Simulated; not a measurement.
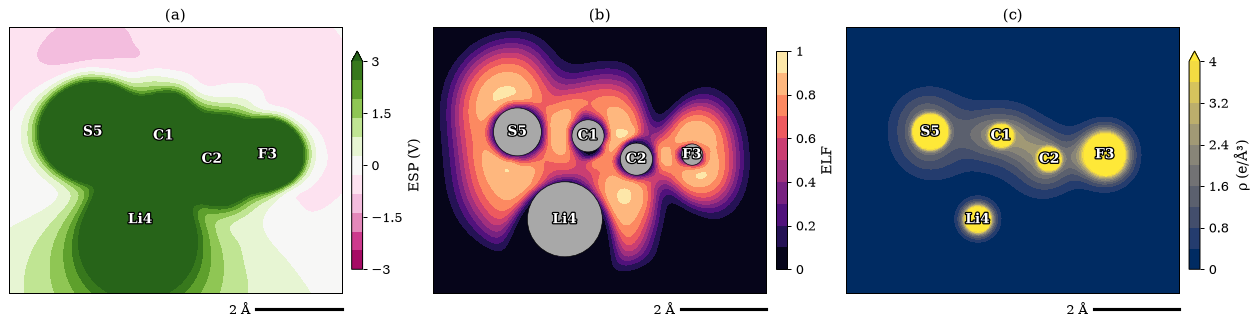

Figure 1: C$_{2}$FLiS. (a) molecular electrostatic potential; (b) electron localisation function; (c) total electron density on the molecular plane. Grey discs cover the atomic cores in the ELF map.

Geometry: r2SCAN-D4/def2-SVP.

Method: isolated molecule in a Gaussian basis; Kohn-Sham density functional theory, functional PBE0.

```xyz
5

C     0.4357    0.1260    0.2145
C    -0.4107    0.5809    1.0313
F    -0.6777    1.1972    2.1561
Li   -1.2878   -0.3736   -0.7382
S     0.9931   -0.6267   -1.1542
```

> Read the bonding off the picture.

Atoms in the plane: C, F, Li and S. C–C (1.26 Å): ρ is about 2.4 e/Å³ halfway; the ELF peaks at about 0.85 between the atoms: a multiple bond. C–F (1.31 Å): the density is about 2.5 e/Å³ at the midpoint; the ELF peaks at about 0.80 between the atoms; a polar covalent bond. C–S (1.66 Å): the density is about 1.5 e/Å³ at the midpoint; the ELF peaks at about 0.90 between the atoms, as expected for localised, covalent bonding. C–Li (2.03 Å): ρ at the midpoint is about 0.32 e/Å³; the ELF peaks at about 0.55 in the valence shell of C, 0.8 Å from its nucleus, and is about 0.40 at the midpoint. Li–S (2.33 Å): the density is about 0.39 e/Å³ at the midpoint; the ELF peaks at about 0.75 in the valence shell of S, 1.0 Å from its nucleus, and falls to about 0.05 next to Li; a closed-shell, largely ionic contact. The ELF also peaks beside F3, away from the bonds: lone-pair regions. Outside the dense part of the molecule the potential is most negative (−1.1 V) near S5.

Run time: the run behind this (5 atoms in its input) took 7.5 s on one thread of Arm Neoverse V1. The command was `dft run input.yaml --threads 1 --pin off --max-ram 2610MiB --events-out events.jsonl --progress --plain --runs-dir runs`. The host was shared, so the time is rough. The program was a development build.
